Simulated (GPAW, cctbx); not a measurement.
# Convergence of structure factors with the cutoff: KZnF₃

KZnF₃, cubic, space group Pm3̄m (No. 221); a = 4.100 Å. Three structure factors of the conventional cell, by PBE in GPAW, with cutoffs from 250 eV to 750 eV on a 5 × 5 × 5 mesh. The cell and the atoms were relaxed with PBE first.

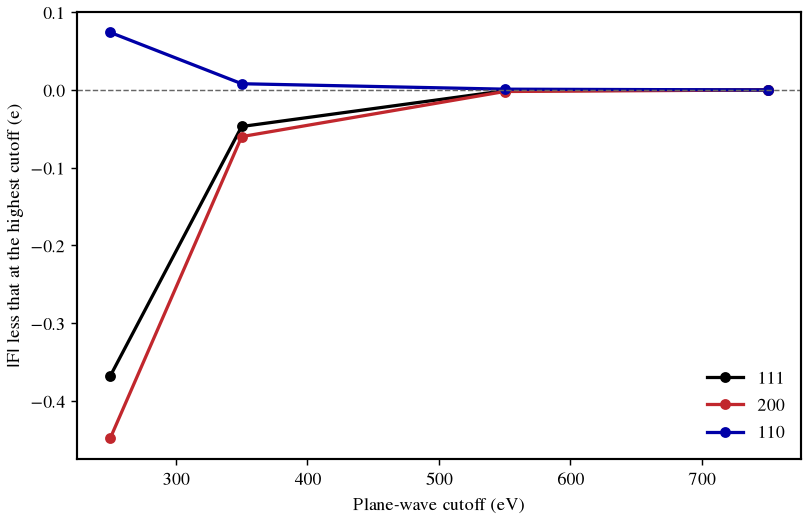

At 250 eV the worst of the three is off by 0.448 e from the last run. From 550 eV on, all three stay within 0.005 e of it. Bonding changes these structure factors by 0.65, 0.52 and 0.36 e, against which the error of the coarsest run isn't small.

Values given without a source come from calculations.

Measured cost of the runs behind these results (KZnF3), on shared hosts:

| program | run | level | atoms | k-mesh | cutoff | hardware | runs | wall time |
| --- | --- | --- | --- | --- | --- | --- | --- | --- |
| GPAW | SCF and density | PBE | 5 | 5×5×5 | 550 eV | 4 MPI ranks of Arm Neoverse V1 | 1 | 8.7 s |
| cctbx | structure factors | – | – | – | – | 1 thread of Arm Neoverse V1 | 2 | 0.28 to 0.31 s each |
| GPAW | SCF and density | PBE | 5 | 5×5×5 | 250 eV | 4 MPI ranks of Arm Neoverse V1 | 1 | 5.5 s |
| GPAW | SCF and density | PBE | 5 | 5×5×5 | 350 eV | 4 MPI ranks of Arm Neoverse V1 | 1 | 6.7 s |
| GPAW | SCF and density | PBE | 5 | 5×5×5 | 750 eV | 4 MPI ranks of Arm Neoverse V1 | 1 | 11 s |

Each time is that of one step. Some steps read the files of earlier runs, which need not all be listed here.
